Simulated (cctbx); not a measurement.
# What bonding does to the structure factors of Cu₂Ni

Cu₂Ni (space group P6̄m2, No. 187); a = 2.530 Å and c = 12.581 Å. Static structure factors of the conventional cell, from a density by PBE in GPAW (a 450 eV cutoff and 10 × 10 × 2 k-points), are set against those of free spherical atoms at the same places. The cell and the atoms were relaxed with PBE first. The run is spin-polarised and started ferromagnetic.

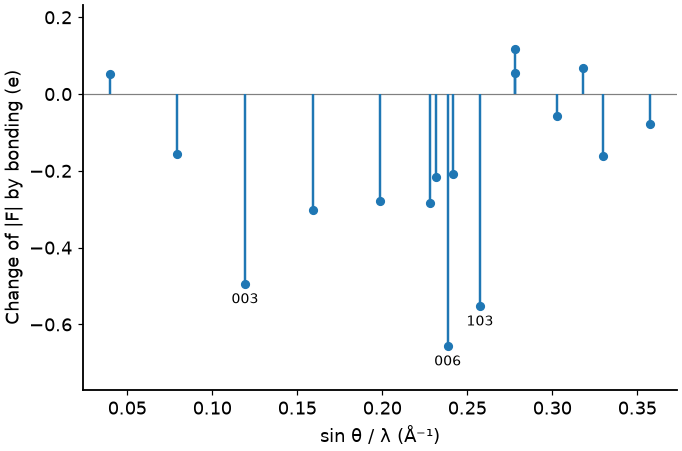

Among the reflections shown the largest change is on 006: |F| goes from 128.95 to 128.29 e, a change of −0.5 %.

```
reflection   d (Å)  free atoms (e)  crystal (e)  change (e)
       001  12.581            0.08         0.14       0.053
       002   6.290            0.25         0.09      −0.157
       003   4.194            2.47         1.97      −0.494
       004   3.145            3.05         2.75      −0.301
       005   2.516            5.83         5.55      −0.280
       100   2.191           65.76        65.48      −0.284
       101   2.159            1.45         1.24      −0.216
       006   2.097          128.95       128.29      −0.656
```

The run says nothing on whether this crystal structure is the stable one.

Values given without a source come from calculations.

Measured cost of this study's runs, whether or not they are used above (Cu2Ni), on shared hosts:

| program | run | level | atoms | k-mesh | cutoff | hardware | wall time |
| --- | --- | --- | --- | --- | --- | --- | --- |
| GPAW | SCF and density | PBE, spin-polarised | 6 | 10×10×2 | 450 eV | 4 MPI ranks of Arm Neoverse V2 | 49 s |
| cctbx | structure factors | – | – | – | – | 1 thread of Arm Neoverse V2 | 0.21 s |

Each time is that of one step. Some steps read the files of earlier runs, which need not all be listed here.
